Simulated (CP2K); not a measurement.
# C2H6Si (SMILES C[Si]C): AM1

What is the vertical ionisation energy of C2H6Si at AM1? 

The calculation is run with CP2K 2026.2.

1 further run of the same task is left out (set aside as unsound or not needed). Runs told in other sessions of the task aren't counted.

**1. The molecule**

The species is C2H6Si (9 atoms), meant as a singlet with charge 0. SMILES: `C[Si]C`. The coordinates come from a PBE0-D4/def2-TZVP relaxation.

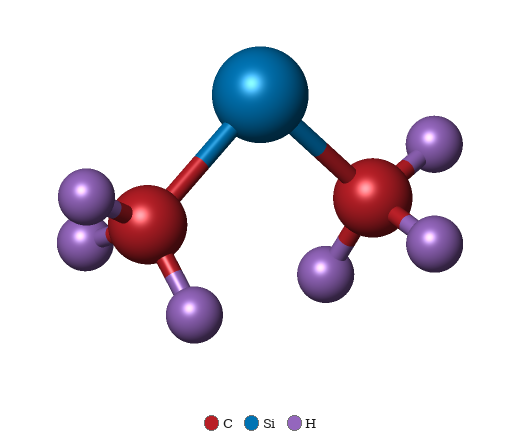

The structure, seen from a chosen angle (carbon red, silicon blue, hydrogen purple).

**2. The energy at AM1**

Contents of run.inp:

```
&GLOBAL
  PROJECT run
  RUN_TYPE ENERGY
  PRINT_LEVEL MEDIUM
&END GLOBAL

&FORCE_EVAL
  METHOD Quickstep
  &DFT
    CHARGE 0
    MULTIPLICITY 1
    &QS
      METHOD AM1
      EPS_DEFAULT 1.0E-10
      &SE
        &COULOMB
          CUTOFF [angstrom] 50
          RC_RANGE [angstrom] 0
        &END COULOMB
        &EXCHANGE
          CUTOFF [angstrom] 50
          RC_RANGE [angstrom] 0
        &END EXCHANGE
      &END SE
    &END QS
    # no periodic images
    &POISSON
      PERIODIC NONE
      POISSON_SOLVER ANALYTIC
    &END POISSON
    # self-consistent field
    &SCF
      SCF_GUESS ATOMIC
      EPS_SCF 1.0E-06
      MAX_SCF 150
      ADDED_MOS 2
      &DIAGONALIZATION
        ALGORITHM STANDARD
      &END DIAGONALIZATION
      &MIXING
        METHOD DIRECT_P_MIXING
        ALPHA 0.4
      &END MIXING
    &END SCF
    # extra output
    &PRINT
      &MOMENTS
        PERIODIC F
        REFERENCE COM
        MAX_MOMENT 1
      &END MOMENTS
      &MO ON
        ENERGIES T
        OCCUPATION_NUMBERS T
        NDIGITS 6
        &EACH
          QS_SCF 0
        &END EACH
        ADD_LAST NUMERIC
      &END MO
      &HIRSHFELD OFF
      &END HIRSHFELD
    &END PRINT
  &END DFT
  # structure
  &SUBSYS
    &CELL
      ABC [angstrom] 18.5 19.9 19
      PERIODIC NONE
    &END CELL
    &COORD
      C     -0.527400     1.047300    -0.805300
      Si     0.896800    -0.199700    -0.912800
      C      0.601900    -1.069400     0.746000
      H     -1.430700     0.480400    -1.082200
      H     -0.439700     1.875000    -1.511000
      H     -0.703500     1.436700     0.202600
      H     -0.455600    -1.193000     1.001000
      H      1.117900    -2.026600     0.837300
      H      1.028800    -0.397000     1.507100
    &END COORD
    &TOPOLOGY
      &CENTER_COORDINATES
      &END CENTER_COORDINATES
    &END TOPOLOGY
  &END SUBSYS
&END FORCE_EVAL
```

Command:

```console
$ OMP_NUM_THREADS=1 cp2k.psmp -i run.inp -o run.out
```

What it wrote:

```text
CP2K| version string:                                       CP2K version 2026.2
[...]
 GLOBAL| Method name                                                        CP2K
[...]
 GLOBAL| Run type                                                         ENERGY
[...]
                             - Atoms:                                          9
[...]
                             - Spherical basis functions:                     18
[...]
 Number of electrons:                                                         18
[...]
     1 P_Mix/Diag. 0.40E+00    0.0     0.81859305       -10.6692610864 -1.07E+01
[...]
    17 DIIS/Diag.  0.11E-06    0.0     0.00000037       -15.4654318809 -3.82E-12
  *** SCF run converged in    17 steps ***
  Core-core repulsion energy [eV]:                            821.12185637951370
  Core Hamiltonian energy [eV]:                              -641.35116256327763
  Two-electron integral energy [eV]:                        -1201.21299447199704
  Electronic energy [eV]:                                   -1241.95765979927614
  Total energy [eV]:                                         -420.83580341976239
  Atomic reference energy [eV]:                               422.08924753922054
  Heat of formation [kcal/mol]:                                28.90511036152424
[...]
 SE_DIPOLE| Moment [Debye]          0.90466966      -0.19814370      -0.92758583
 SE_DIPOLE| Derivative [a.u.]       0.00000000       0.00000000       0.00000000
 ENERGY| Total FORCE_EVAL ( QS ) energy [hartree]            -15.465431880942962
[...]
```

Run time: 0.3 s. Hardware: 1 thread of Arm Neoverse V1, shared host.

**3. The doublet cation at the same level**

Contents of gas.inp:

```
&GLOBAL
  PROJECT_NAME gas
  RUN_TYPE ENERGY
  PRINT_LEVEL MEDIUM
&END

&FORCE_EVAL
  METHOD QS
  &DFT
    CHARGE 1
    MULTIPLICITY 2
    LSD T
    &QS
      METHOD AM1
      EPS_DEFAULT 1.0E-10
      &SE
        &COULOMB
          CUTOFF [angstrom] 50
          RC_RANGE [angstrom] 0
        &END
        &EXCHANGE
          CUTOFF [angstrom] 50
          RC_RANGE [angstrom] 0
        &END
      &END
    &END
    ! no periodic images
    &POISSON
      PERIODIC NONE
      POISSON_SOLVER ANALYTIC
    &END
    ! SCF settings
    &SCF
      SCF_GUESS ATOMIC
      EPS_SCF 1.0E-06
      MAX_SCF 150
      ADDED_MOS 2
      &DIAGONALIZATION
        ALGORITHM STANDARD
      &END
      &MIXING
        METHOD DIRECT_P_MIXING
        ALPHA 0.4
      &END
    &END
    &PRINT
      &MOMENTS
        PERIODIC F
        REFERENCE COM
        MAX_MOMENT 1
      &END
      &MO ON
        ENERGIES T
        OCCUPATION_NUMBERS T
        NDIGITS 6
        &EACH
          QS_SCF 0
        &END
        ADD_LAST NUMERIC
      &END
      &HIRSHFELD OFF
      &END
    &END
  &END
  &SUBSYS
    &CELL
      ABC [angstrom] 18.5 19.9 19
      PERIODIC NONE
    &END
    &COORD
      C     -0.527400     1.047300    -0.805300
      Si     0.896800    -0.199700    -0.912800
      C      0.601900    -1.069400     0.746000
      H     -1.430700     0.480400    -1.082200
      H     -0.439700     1.875000    -1.511000
      H     -0.703500     1.436700     0.202600
      H     -0.455600    -1.193000     1.001000
      H      1.117900    -2.026600     0.837300
      H      1.028800    -0.397000     1.507100
    &END
    &TOPOLOGY
      &CENTER_COORDINATES
      &END
    &END
  &END
&END
```

Command:

```console
$ OMP_NUM_THREADS=1 cp2k.psmp -i gas.inp -o gas.out
```

What it wrote:

```text
CP2K| version string:                                       CP2K version 2026.2
[...]
 GLOBAL| Method name                                                        CP2K
[...]
 GLOBAL| Run type                                                         ENERGY
[...]
                             - Atoms:                                          9
[...]
                             - Spherical basis functions:                     18
[...]
 Number of electrons:                                                          9
[...]
     1 P_Mix/Diag. 0.40E+00    0.0     0.40849865       -10.3093822259 -1.03E+01
[...]
    16 DIIS/Diag.  0.24E-06    0.0     0.00000058       -15.1980825554 -7.73E-12
  *** SCF run converged in    16 steps ***
  Core-core repulsion energy [eV]:                            821.12185637951370
  Core Hamiltonian energy [eV]:                              -617.60610186478254
  Two-electron integral energy [eV]:                        -1234.15322562813026
  Electronic energy [eV]:                                   -1234.68271467884779
  Total energy [eV]:                                         -413.56085829933397
  Atomic reference energy [eV]:                               422.08924753922054
  Heat of formation [kcal/mol]:                               196.66934357753257
[...]
 SE_DIPOLE| Moment [Debye]         -1.75612823       0.38618987       1.80785275
 SE_DIPOLE| Derivative [a.u.]       0.00000000       0.00000000       0.00000000
 ENERGY| Total FORCE_EVAL ( QS ) energy [hartree]            -15.198082555426186
[...]
```

Wall time 0.28 s (1 thread of Arm Neoverse V1, shared host).

**4. Outcome**

Level: AM1.

| quantity | value |
| --- | --- |
| singlet C2H6Si: total energy | -15.46543 Eh |
| singlet C2H6Si: dipole moment | 1.31 D |
| singlet C2H6Si: HOMO energy | -7.55 eV |
| singlet C2H6Si: LUMO energy | -0.87 eV |
| singlet C2H6Si: HOMO–LUMO gap | 6.68 eV |
| singlet C2H6Si: heat of formation | 28.9 kcal/mol |
| doublet cation: total energy | -15.19808 Eh |
| doublet cation: HOMO energy (highest over α and β) | -15.61 eV |
| doublet cation: LUMO energy (lowest over α and β) | -7.69 eV |
| doublet cation: heat of formation | 196.7 kcal/mol |
| vertical ionisation energy (to the doublet cation) | 7.275 eV |

Removing an electron at fixed nuclei costs 7.27 eV (168 kcal/mol).
